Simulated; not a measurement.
# 1T-PtSTe monolayer in a perpendicular field

Wanted: the out-of-plane response of the 1T-PtSTe monolayer. A positive field points along +c.

Main program and level: unnamed code; plane-wave DFT, PBE-D3(BJ), built-in PAW (set soft_1); PAW set soft_1.

### Step 1. Set-up

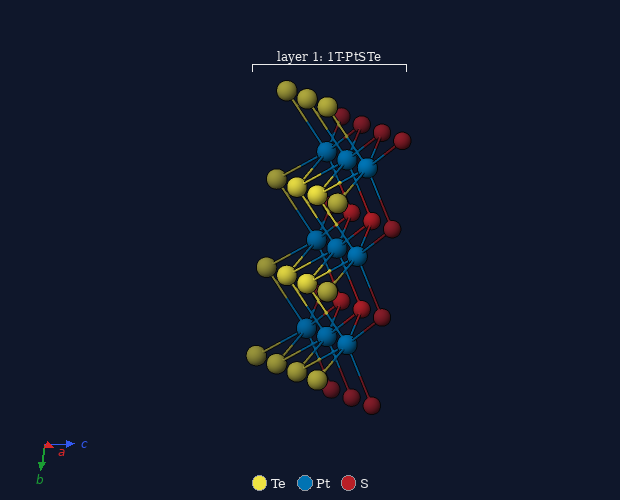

The starting structure, seen from the side, with the c axis across the page (tellurium yellow, platinum blue, sulfur red). 2×2×1 cells are drawn. Some periodic images of atoms are drawn too.

The cell holds 3 atoms: 1 Te, 1 Pt and 1 S. Its edges and angles: a = 3.795 Å, b = 3.795 Å, c = 35.638 Å, α = 90.0°, β = 90.0°, γ = 120.0°. Vacuum lies along c.

### Step 2. Relaxing the slab

The starting cell is a guess, so the in-plane lattice and the atoms are relaxed first, with the slab cut off from its images along the normal.

The input, input.yaml:

```yaml
crystal:
  lattice:
    - [3.795, 0.0, 0.0]
    - [-1.8975, 3.2865664074, 0.0]
    - [0.0, 0.0, 35.638276561]
  atoms:
    - { symbol: Te, position: [0.6666666667, 0.3333333333, 0.4671943092] }
    - { symbol: Pt, position: [0.0, 0.0, 0.5077083158] }
    - { symbol: S, position: [0.3333333333, 0.6666666667, 0.5328056908] }
  periodic: [true, true, false]
kpoints:
  mp_grid: { grid: [12, 12, 1] }
hamiltonian:
  xc: pbe
  dispersion: d3bj
  pseudopotentials: { kind: paw, paw: { folder: soft_1 } }
scf:
  occupations: { method: fermi_dirac, width: 0.05 }
  convergence: { dr2_threshold: 1.0e-09 }
relax:
  f_tol: 0.004
  max_steps: 90
  cell: {}
output:
  write_potential: true
  write_density: true
  volumetric_format: npy
```

Run with:

```bash
$ dft run input.yaml --threads 2 --pin off --max-ram 3072MiB --backend cpu --events-out ev --progress --plain --runs-dir out
```

Numbers of over 12 decimals in the logs are rounded to 6 here.

The program printed:

```text
Warning: relax.cell: scf.convergence.dr2_threshold = 1e-9 eV is looser than the 1.97066250367e-10 eV advised for a relaxation that steers and ends on the stress (1e-10 eV for each atom of the cell: 3, times the square of relax.cell.stress_2d_tol = 0.05 N/m over 12.3 Å (the atoms' height at the walk's start and 5 Å past either face), 4.052e-2 GPa, over a crystal's default 0.05). What an SCF threshold leaves in a stress goes as its square root, and in the free energy as the threshold itself, and one threshold admits the most on a small cell: [figures from the program's tests cut] Set scf.convergence.dr2_threshold to 1.97066250367e-10 eV or tighter. [rest of the remark cut]
Engine: dft, aarch64-unknown-linux-gnu
Pseudopotentials: kind: paw
Pseudopotential: Te, paw, valence charge 16, recommended cutoff 420 eV (normal), soft_1/Te.paw
Pseudopotential: Pt, paw, valence charge 18, recommended cutoff 420 eV (normal), soft_1/Pt.paw
Pseudopotential: S, paw, valence charge 6, recommended cutoff 420 eV (normal), soft_1/S.paw
Functional definition: PBE
  parameter kappa = 0.804
  parameter beta = 0.066725
  exchange = pbe_x(kappa = kappa, mu = beta*pi^2/3)
  correlation = pbe_c(beta = beta)
Crystal: 3 atoms, lattice volume = 444.499 Å³
Basis set: ecut = 420 eV, 8687 PW (Γ), exchange–correlation on 54×54×480 points (8 copies of the dense FFT grid, shifted against one another)
Bands: 24, of which v1, the nominal top of the filled ones, is band 20 counted from 1 (19 counted from 0)
Symmetry: 6 space group operations
Space group: P3m1 (ITA 156), of the structure as read, at distance tolerance 7.6e-5 Å
k-points: 19 of 144 (time reversal used)
Non-local potential: Te, projectors of the file, l = 0: 2, l = 1: 2, l = 2: 2, l = 3: 1
Non-local potential: Pt, projectors of the file, l = 0: 3, l = 1: 2, l = 2: 2, l = 3: 1
Non-local potential: S, projectors of the file, l = 0: 2, l = 1: 2, l = 2: 1
PAW form: soft (Blöchl's): semilocal exchange-correlation on the pseudo side does not see the compensation charge
PAW one-centre angular grid: Te, 590 points (default); XC on 64 Gauss nodes
PAW one-centre angular grid: Pt, 590 points (default); XC on 64 Gauss nodes
PAW one-centre angular grid: S, 110 points (default); XC on 64 Gauss nodes
Initial density: superposition of atomic densities (neutral atoms: chi_scale 0, normalization atom)
Initial wavefunctions: pseudopotential atomic-orbital guess
Functional: x = pbe(κ = 0.804, μ = 0.219515), c = pbe(β = 0.066725)
SCF iter   1: F=—  HF=-20409.176802 eV  |F-HF|=—  |Δ(HF+E_count)|=         —  Δρ=2.93e-2  dr2=5.22e0  ethr=3.10e-3  ⟨swp⟩=17.8  Hψ=4039  notcnv=0
preconditioner: auto → Resta (q_TF=auto, 1.826 Å⁻¹)  ε∞=1.9  [insulator: Δε(μ)=0.896 eV  Ē_g=8.761 eV  σ=0.050 eV  W_gap=1.00  n_scr=20 (ndim 8)  ℏωp=8.3 eV  f_vac=0.817  D(μ)=0.00/eV (n_scr^D=0)  ε∞_Penn≈1.9  vacuum switching on, ρ_ref=5.6e-3 e/Å³]
SCF iter   2: F=—  HF=-20408.986742 eV  |F-HF|=—  |Δ(HF+E_count)|=   1.90e-1  Δρ=2.09e-2  dr2=6.69e0  ethr=3.10e-3  ⟨swp⟩=5.6  Hψ=1461  notcnv=0
preconditioner: auto → LDOS  [metal: Δε(μ)=0.021 eV  Ē_g=8.665 eV  σ=0.050 eV  W_gap=0.10  n_scr=20 (ndim 8)  ℏωp=8.3 eV  f_vac=0.819  D(μ)=2.16/eV (n_scr^D=10)  β→1.0]
SCF iter   3: F=—  HF=-20408.184678 eV  |F-HF|=—  |Δ(HF+E_count)|=   8.02e-1  Δρ=4.99e-3  dr2=1.33e-1  ethr=3.10e-3  ⟨swp⟩=4.5  Hψ=1188  notcnv=0
SCF iter   4: F=—  HF=-20408.189744 eV  |F-HF|=—  |Δ(HF+E_count)|=   5.07e-3  Δρ=2.70e-3  dr2=7.82e-2  ethr=3.33e-4  ⟨swp⟩=4.6  Hψ=1244  notcnv=0
SCF iter   5: F=—  HF=-20408.179830 eV  |F-HF|=—  |Δ(HF+E_count)|=   9.91e-3  Δρ=4.38e-4  dr2=1.71e-3  ethr=1.96e-4  ⟨swp⟩=3.4  Hψ=814  notcnv=0
SCF iter   6: F=—  HF=-20408.179973 eV  |F-HF|=—  |Δ(HF+E_count)|=   1.43e-4  Δρ=1.72e-4  dr2=2.11e-4  ethr=4.27e-6  ⟨swp⟩=3.2  Hψ=1065  notcnv=0
SCF iter   7: F=—  HF=-20408.179968 eV  |F-HF|=—  |Δ(HF+E_count)|=   5.27e-6  Δρ=5.89e-5  dr2=4.41e-5  ethr=5.29e-7  ⟨swp⟩=4.0  Hψ=1090  notcnv=0
SCF iter   8: F=—  HF=-20408.179967 eV  |F-HF|=—  |Δ(HF+E_count)|=   4.84e-7  Δρ=1.53e-5  dr2=1.01e-6  ethr=1.10e-7  ⟨swp⟩=2.5  Hψ=761  notcnv=0
SCF iter   9: F=—  HF=-20408.180032 eV  |F-HF|=—  |Δ(HF+E_count)|=   6.48e-5  Δρ=4.68e-6  dr2=1.53e-7  ethr=2.54e-9  ⟨swp⟩=3.6  Hψ=1064  notcnv=0
SCF iter  10: F=—  HF=-20408.180032 eV  |F-HF|=—  |Δ(HF+E_count)|=   8.90e-8  Δρ=1.13e-6  dr2=1.20e-8  ethr=3.81e-10  ⟨swp⟩=3.5  Hψ=1005  notcnv=0
SCF iter  11: F=-20408.180032 eV  HF=-20408.180032 eV  |F-HF|=5.94e-9  |Δ(HF+E_count)|=   1.38e-9  Δρ=2.68e-7  dr2=2.42e-10  ethr=2.50e-12  ⟨swp⟩=11.6  Hψ=4290  notcnv=0
SCF 1 converged in 11 iterations: F = -20408.180032 eV  dr2 = 2.42e-10
  greatest PAW one-centre occupation: 1.000 electrons in one spin orbital (limit 2), on the Pt atom at site 1 (counted from 0), in its partial waves of l = 0
relax step   1: F+E_penalty+E_count = -20408.18003213 eV  Δ(F+E_penalty+E_count) = +0.000e0 eV  max|allowed force component| = 2.631e0 eV/Å  Δτ_max = 0.0000 Å  P = +4.107 N/m  Ω = 444.499 Å³  fix = [c, alpha, beta]  reactions: c +0.000 N/m  (11 SCF iters, accepted)
Crystal: 3 atoms, lattice volume = 444.537 Å³
Initial density: handed on by an earlier stage of this run
Initial wavefunctions: those handed on with the density
iter 1 solved again at ethr=2.05e-4 eV; its pass at ethr=3.10e-3 eV (dr2=8.19e-2 eV) is discarded
SCF iter   1: F=—  HF=-20408.575596 eV  |F-HF|=—  |Δ(HF+E_count)|=         —  Δρ=6.34e-3  dr2=7.82e-2  ethr=2.05e-4  ⟨swp⟩=2.6  Hψ=3768  notcnv=0
preconditioner: auto → Resta (q_TF=auto, 1.826 Å⁻¹)  ε∞=2.0  [insulator: Δε(μ)=0.777 eV  Ē_g=8.201 eV  σ=0.050 eV  W_gap=1.00  n_scr=20 (ndim 8)  ℏωp=8.3 eV  f_vac=0.812  D(μ)=0.00/eV (n_scr^D=0)  ε∞_Penn≈2.0  vacuum switching on, ρ_ref=4.9e-3 e/Å³]
SCF iter   2: F=—  HF=-20408.570376 eV  |F-HF|=—  |Δ(HF+E_count)|=   5.22e-3  Δρ=3.28e-3  dr2=1.11e-1  ethr=1.95e-4  ⟨swp⟩=3.9  Hψ=833  notcnv=0
SCF iter   3: F=—  HF=-20408.578262 eV  |F-HF|=—  |Δ(HF+E_count)|=   7.89e-3  Δρ=2.87e-3  dr2=2.11e-1  ethr=1.95e-4  ⟨swp⟩=4.7  Hψ=945  notcnv=0
SCF iter   4: F=—  HF=-20408.562681 eV  |F-HF|=—  |Δ(HF+E_count)|=   1.56e-2  Δρ=6.90e-4  dr2=1.00e-3  ethr=1.95e-4  ⟨swp⟩=3.8  Hψ=809  notcnv=0
SCF iter   5: F=—  HF=-20408.562722 eV  |F-HF|=—  |Δ(HF+E_count)|=   4.09e-5  Δρ=1.38e-4  dr2=1.23e-4  ethr=2.51e-6  ⟨swp⟩=3.7  Hψ=1059  notcnv=0
SCF iter   6: F=—  HF=-20408.562712 eV  |F-HF|=—  |Δ(HF+E_count)|=   1.02e-5  Δρ=7.96e-5  dr2=2.34e-5  ethr=3.06e-7  ⟨swp⟩=3.1  Hψ=805  notcnv=0
SCF iter   7: F=—  HF=-20408.562714 eV  |F-HF|=—  |Δ(HF+E_count)|=   1.61e-6  Δρ=3.74e-5  dr2=9.36e-6  ethr=5.85e-8  ⟨swp⟩=3.4  Hψ=994  notcnv=0
[...]
SCF iter   3: F=—  HF=-20408.567516 eV  |F-HF|=—  |Δ(HF+E_count)|=   4.47e-5  Δρ=4.28e-4  dr2=2.36e-3  ethr=4.31e-6  ⟨swp⟩=2.4  Hψ=617  notcnv=0
SCF iter   4: F=—  HF=-20408.567361 eV  |F-HF|=—  |Δ(HF+E_count)|=   1.55e-4  Δρ=1.91e-4  dr2=2.02e-4  ethr=4.31e-6  ⟨swp⟩=1.3  Hψ=490  notcnv=0
SCF iter   5: F=—  HF=-20408.567357 eV  |F-HF|=—  |Δ(HF+E_count)|=   3.90e-6  Δρ=5.68e-5  dr2=1.10e-5  ethr=5.06e-7  ⟨swp⟩=3.1  Hψ=739  notcnv=0
SCF iter   6: F=—  HF=-20408.567375 eV  |F-HF|=—  |Δ(HF+E_count)|=   1.84e-5  Δρ=6.35e-5  dr2=4.87e-5  ethr=2.75e-8  ⟨swp⟩=3.2  Hψ=1046  notcnv=0
SCF iter   7: F=—  HF=-20408.567369 eV  |F-HF|=—  |Δ(HF+E_count)|=   6.59e-6  Δρ=1.74e-5  dr2=3.36e-6  ethr=2.75e-8  ⟨swp⟩=3.1  Hψ=857  notcnv=0
SCF iter   8: F=—  HF=-20408.567429 eV  |F-HF|=—  |Δ(HF+E_count)|=   5.99e-5  Δρ=1.28e-6  dr2=9.20e-9  ethr=8.41e-9  ⟨swp⟩=2.8  Hψ=855  notcnv=0
SCF iter   9: F=—  HF=-20408.567429 eV  |F-HF|=—  |Δ(HF+E_count)|=   2.74e-9  Δρ=3.78e-7  dr2=1.04e-9  ethr=2.30e-11  ⟨swp⟩=4.3  Hψ=1192  notcnv=0
SCF iter  10: F=-20408.567429 eV  HF=-20408.567429 eV  |F-HF|=2.18e-11  |Δ(HF+E_count)|=   1.42e-9  Δρ=1.39e-7  dr2=1.57e-10  ethr=2.50e-12  ⟨swp⟩=11.6  Hψ=3460  notcnv=0
SCF 3 converged in 10 iterations: F = -20408.567429 eV  dr2 = 1.57e-10
relax step   3: F+E_penalty+E_count = -20408.56742854 eV  Δ(F+E_penalty+E_count) = -4.657e-3 eV  max|allowed force component| = 6.026e-2 eV/Å  Δτ_max = 0.0212 Å  P = -0.517 N/m  Ω = 444.527 Å³  energy of the carried Pulay correction = -1.277e-6 eV  fix = [c, alpha, beta]  reactions: c -0.000 N/m  (10 SCF iters, accepted)
[...]
relax step   4: F+E_penalty+E_count = -20408.57154245 eV  Δ(F+E_penalty+E_count) = -4.114e-3 eV  max|allowed force component| = 2.971e-2 eV/Å  Δτ_max = 0.0188 Å  P = -0.275 N/m  Ω = 439.774 Å³  energy of the carried Pulay correction = +2.209e-4 eV  fix = [c, alpha, beta]  reactions: c -0.000 N/m  (9 SCF iters, accepted)
[...]
relax step   5: F+E_penalty+E_count = -20408.57218183 eV  Δ(F+E_penalty+E_count) = -6.394e-4 eV  max|allowed force component| = 7.823e-3 eV/Å  Δτ_max = 0.0054 Å  P = -0.023 N/m  Ω = 437.437 Å³  energy of the carried Pulay correction = +3.311e-4 eV  fix = [c, alpha, beta]  reactions: c -0.000 N/m  (8 SCF iters, accepted)
[...]
relax step   6: F+E_penalty+E_count = -20408.57219048 eV  Δ(F+E_penalty+E_count) = -8.650e-6 eV  max|allowed force component| = 4.507e-4 eV/Å  Δτ_max = 0.0004 Å  P = -0.001 N/m  Ω = 437.345 Å³  energy of the carried Pulay correction = +3.354e-4 eV  fix = [c, alpha, beta]  reactions: c -0.000 N/m  (7 SCF iters, accepted)
Initial wavefunctions: pseudopotential atomic-orbital guess (no wavefunctions were taken with the density)
iter 1 solved again at ethr=1.15e-6 eV; its pass at ethr=3.10e-3 eV (dr2=4.62e-4 eV) is discarded
SCF iter   1: F=—  HF=-20408.571836 eV  |F-HF|=—  |Δ(HF+E_count)|=         —  Δρ=1.24e-5  dr2=1.86e-7  ethr=1.15e-6  ⟨swp⟩=5.2  Hψ=5761  notcnv=0
eigensolver tolerance schedule: the retry pair's looser diagonalisation over-reported the residual by 2485.68 of it (diagonalisation noise at 12.59 of the residual, at the tolerance the schedule requests for it); recorded, not acted on — ethr = c·dr2/N_el stays at c = 1.0e-1
SCF iter   2: F=—  HF=-20408.571893 eV  |F-HF|=—  |Δ(HF+E_count)|=   5.69e-5  Δρ=6.17e-6  dr2=6.48e-8  ethr=4.64e-10  ⟨swp⟩=5.4  Hψ=1609  notcnv=0
SCF iter   3: F=—  HF=-20408.571893 eV  |F-HF|=—  |Δ(HF+E_count)|=   1.75e-8  Δρ=3.31e-6  dr2=9.67e-8  ethr=1.62e-10  ⟨swp⟩=3.6  Hψ=860  notcnv=0
SCF iter   4: F=—  HF=-20408.571893 eV  |F-HF|=—  |Δ(HF+E_count)|=   7.54e-9  Δρ=2.10e-6  dr2=1.22e-7  ethr=1.62e-10  ⟨swp⟩=2.2  Hψ=587  notcnv=0
SCF iter   5: F=—  HF=-20408.571893 eV  |F-HF|=—  |Δ(HF+E_count)|=   6.64e-9  Δρ=7.40e-7  dr2=8.97e-9  ethr=1.62e-10  ⟨swp⟩=1.4  Hψ=486  notcnv=0
iter 6 met the thresholds in force, and the SCF goes on: an eigenvalue changes by 1.88 meV, over its tolerance of 1.07 meV (output.eigenvalues, Limitations)
SCF iter   6: F=-20408.571893 eV  HF=-20408.571893 eV  |F-HF|=7.28e-10  |Δ(HF+E_count)|=  2.44e-10  Δρ=2.96e-7  dr2=3.76e-10  ethr=2.50e-12  ⟨swp⟩=15.2  Hψ=4273  notcnv=0
SCF iter   7: F=-20408.571893 eV  HF=-20408.571893 eV  |F-HF|=1.46e-10  |Δ(HF+E_count)|=   1.04e-9  Δρ=1.39e-7  dr2=1.74e-10  ethr=1.00e-12  ⟨swp⟩=9.2  Hψ=3277  notcnv=0
SCF 7 converged in 7 iterations: F = -20408.571893 eV  dr2 = 1.74e-10
relax step   7: F+E_penalty+E_count = -20408.57189301 eV  Δ(F+E_penalty+E_count) = +2.975e-4 eV  max|allowed force component| = 3.268e-4 eV/Å  Δτ_max = 0.0000 Å  P = -0.004 N/m  Ω = 437.345 Å³  fix = [c, alpha, beta]  reactions: c -0.000 N/m  stress off target by 3.54e-3 N/m on what of the cell is left free  SCF on the basis re-selected at this cell (its energy is not comparable with the rows above)  (7 SCF iters)
basis re-selected at this cell: Δ(F+E_penalty+E_count) = +2.975e-4 eV, ΔP = -0.003 N/m vs the last step (what re-selecting the basis moved, of the pressure what is left beyond the Pulay correction that the steps carried, after the strain that the cell walked since its last selection, with what the two solves' SCF thresholds leave and, on support functions, any second-order correction that the steps lacked; it is no m [...]
SCF converged after 7 iterations
an eigenvalue changed by more than its tolerance at an iteration that met the thresholds in force, so the SCF went on 1 time: the last check found none over its tolerance
Free energy (F): -20408.571893 eV
Harris-Foulkes:  -20408.571893 eV  (|F-HF|=1.46e-10)
Internal energy: -20408.571869 eV  (E = F + TS)
E sigma→0 (E₀):  -20408.571881 eV
Entropy (-TS):   -0.000024 eV (-0.008 meV/atom)
Fermi energy:    -5.026361 eV
--- Per-component energies (eV) ---
  E_band       = -1205.786209
  E_kinetic    = 872.977897
  E_local      = -94266.795744  (includes V_loc(G=0)·N_el)
  E_nonlocal   = 303.536592
  E_hartree    = 46531.539606
  E_xc         = -442.946184
  E_vxc        = -454.992214  (∫ρ·V_xc dr)
  E_paw        = -14763.706519  (= ΣΔE_a)
  E_vpaw       = -723.592568  (= ΣTr[D̂ρ^β])
  E_aug_tail   = 0.001191  (compensation charges beyond the density's cutoff)
  E_ewald      = 41357.752535
  E_disp       = -0.931244  (pairwise vdW)
  E_smearing   = -0.000024  (= −TS)
  E_closure    = -0.000000  (closes the sum)
  Σ components = -20408.571893   (vs F -20408.571893, Δ=0.00e0)
--- Forces (eV/Å), atoms counted from 1 ---
  atom   1  Te     0.00000000     0.00000000     0.00026643
  atom   2  Pt     0.00000000     0.00000000     0.00005849
  atom   3  S     -0.00000000     0.00000000    -0.00032767
  max |Σ_I F_I| component: 2.75e-6 eV/Å
--- 2D stress c σ (N/m, compression-positive) ---
       -0.003541      -0.000000      -0.000000
        0.000000      -0.003541      -0.000000
       -0.000000      -0.000000      -0.000000
  P = ½ c Tr σ = -0.0035 N/m
--- Band table (eV; the first three rows and the last of 19) ---
  k-point 0: bands = [... 16 lower, -7.2803, -5.9917, -5.5283, -5.5283, -2.5940, -2.5940, -1.6090, -0.6355]
  k-point 1: bands = [... 16 lower, -7.3598, -6.0835, -5.5455, -5.5453, -3.1264, -2.7282, -1.4333, -0.4752]
  k-point 2: bands = [... 16 lower, -7.6520, -6.2166, -5.6641, -5.5335, -4.0144, -2.9713, -1.0350, -0.1256]
  k-point 18: bands = [... 16 lower, -8.5775, -7.6287, -6.9360, -6.5126, -4.6374, -3.3800, -0.4041, 1.4406]
  the weakly bound empty levels are not read free of the cell's end (no_gap_told)
--- Relaxed structure (6 steps of the walk, 6 accepted, 1 SCFs on fresh bases) ---
  F+E_penalty+E_count = -20408.57189301 eV   max|allowed force component| = 3.268e-4 eV/Å   (the final SCF, on the basis selected at the relaxed cell)
  cell:  # Å, volume = 437.3455 Å³
    - [3.764338, -2.2694211600158534e-18, 0]
    - [-1.882169, 3.260013, 0]
    - [0, 0, 35.638276561]
  atoms:
    - { symbol: Te, position: [0.666667, 0.333333, 0.464010] }
    - { symbol: Pt, position: [0, 0, 0.505003] }
    - { symbol: S, position: [0.333333, 0.666667, 0.538696] }
```

It took 78 s on 2 threads of Arm Neoverse V1, shared host; peak memory 0.69 GiB.

Step by step:

| step | energy less that of the first step (eV) | largest force component (eV/Å) | volume (Å³) |
| --- | --- | --- | --- |
| 1 | 0.0000 | 2.6311 | 444.50 |
| 2 | -0.3827 | 0.3431 | 444.54 |
| 3 | -0.3874 | 0.0603 | 444.53 |
| 4 | -0.3915 | 0.0297 | 439.77 |
| 5 | -0.3921 | 0.0078 | 437.44 |
| 6 | -0.3922 | 0.0005 | 437.35 |
| 7* | -0.3919 | 0.0003 | 437.35 |

Relaxation steps marked * repeat the geometry before them on a plane-wave basis chosen anew for their cell, so energy and pressure can jump there.

The run keeps the 6 symmetry operations that it works with, so distortions that break them were not tested.

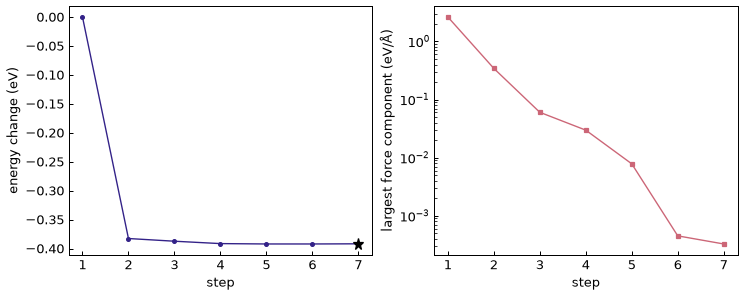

Energy and largest force along the relaxation. Stars mark steps on a basis chosen anew.

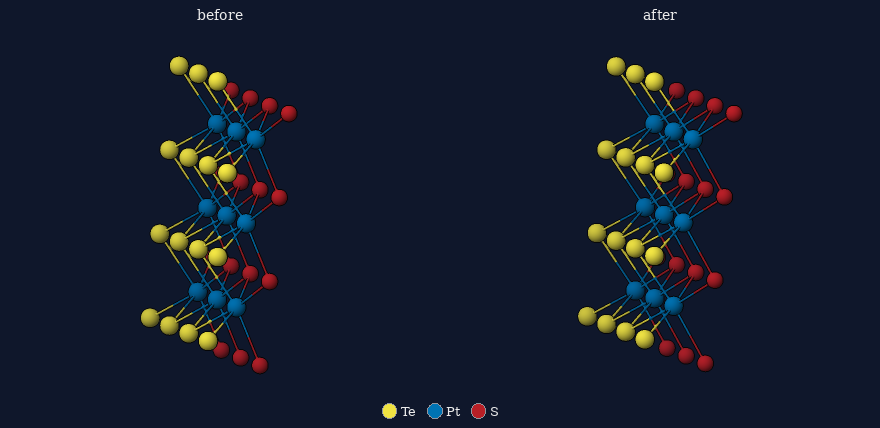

The structure before and after the relaxation, drawn at the same scale.

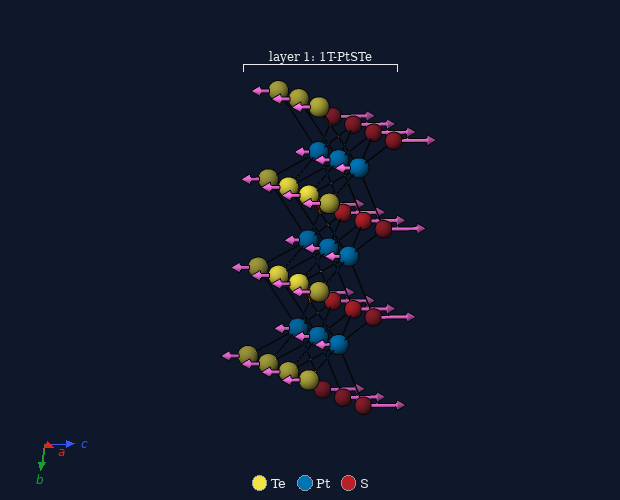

Displacements in the relaxation, exaggerated, measured against the changing cell; the longest in the cell stands for 0.21 Å. 2×2×1 cells are drawn. Some periodic images of atoms are drawn too.

| cell as run | before | after | change |
| --- | --- | --- | --- |
| a (Å) | 3.795 | 3.764 | -0.8 % |
| b (Å) | 3.795 | 3.764 | -0.8 % |

The atoms that moved most (Å, along periodic axes as changes of fractional coordinates times the final cell, across vacuum about the mean position):

| atom | dx | dy | dz | length |
| --- | --- | --- | --- | --- |
| S3 | 0.000 | 0.000 | 0.210 | 0.210 |
| Te1 | 0.000 | 0.000 | -0.113 | 0.113 |
| Pt2 | 0.000 | 0.000 | -0.096 | 0.096 |

The relaxed structure:

```cif
data_structure
_symmetry_space_group_name_H-M 'P 1'
_symmetry_Int_Tables_number 1
_cell_length_a 3.7643
_cell_length_b 3.7643
_cell_length_c 35.6383
_cell_angle_alpha 90.000
_cell_angle_beta 90.000
_cell_angle_gamma 120.000
_cell_volume 437.35
loop_
_atom_site_label
_atom_site_type_symbol
_atom_site_fract_x
_atom_site_fract_y
_atom_site_fract_z
_atom_site_occupancy
Te1 Te 0.66667 0.33333 0.46401 1
Pt2 Pt 0.00000 0.00000 0.50500 1
S3 S 0.33333 0.66667 0.53870 1
```

The lattice constant a goes from 3.795 to 3.764 Å.

(Part 1 of 2 ends here.)

[Logs are printed without paths, hosts, clocks, repeated set-up lines and the standing remarks that a program may print on its own settings, such as how far it seeks lower states.]

[Hosts, paths, dates, database ids (printed as entryN), source tags and the programs' standing remarks are cut or masked in the printed files.]

[Maps of the electrostatic potential energy from the program leave out the sawtooth potential of an applied field or a dipole correction, so their vacuum need not be flat; planar profiles and work functions include it.]
